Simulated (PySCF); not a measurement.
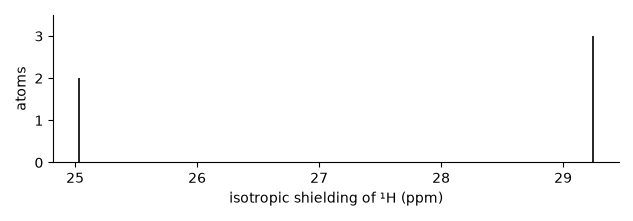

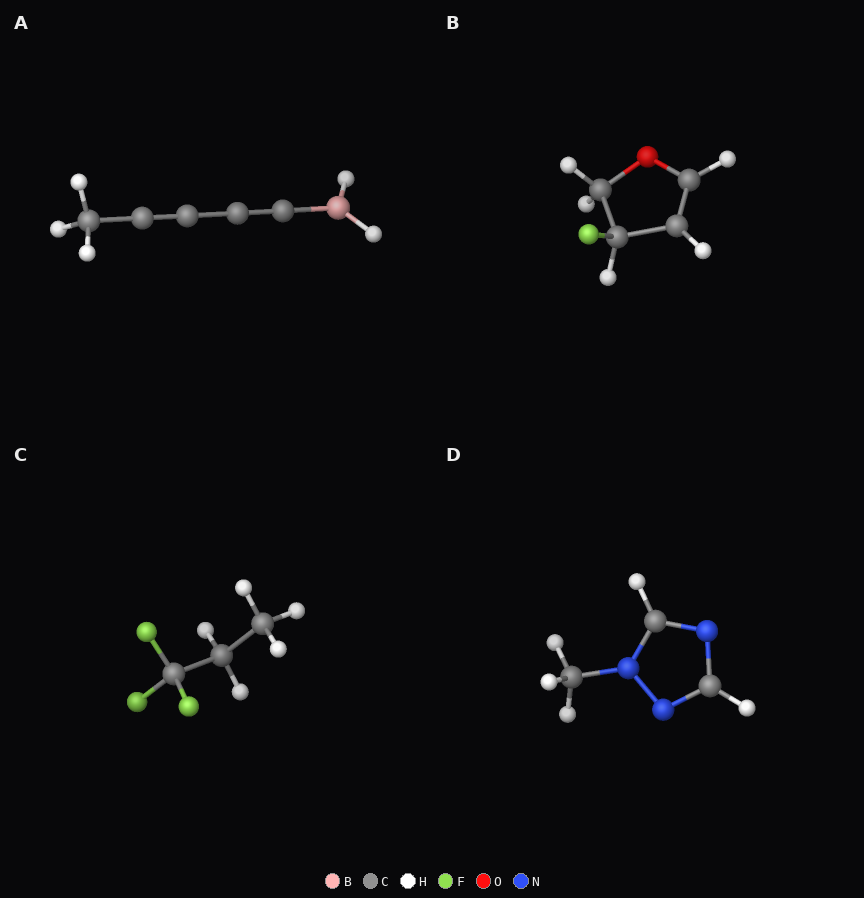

The sticks are computed shieldings of one of the molecules, for one fixed geometry (GFN2-xTB) with near-equal lines merged to their mean. Low shielding means a high chemical shift. Method: GIAO PBE0/pcSseg-1 NMR shielding, non-relativistic, gas phase (PySCF 2.14.0).

Question: Match the spectrum to a structure.

Answer: A, `BC#CC#CC`. Its 5 H atoms give lines at 25.03 (2 atoms), 29.25 (3 atoms) ppm.

The geometry is semi-empirical. Around B such bond lengths and angles can be off by a tenth of an ångström or more and by several degrees, and values that hang on the shape move with them.

Timing: 4 timed runs behind this (PBE0/pcSseg-1 NMR shielding; inputs of 11 atoms) needed 7.6 to 11 s of wall time each, on one thread (processor not recorded).
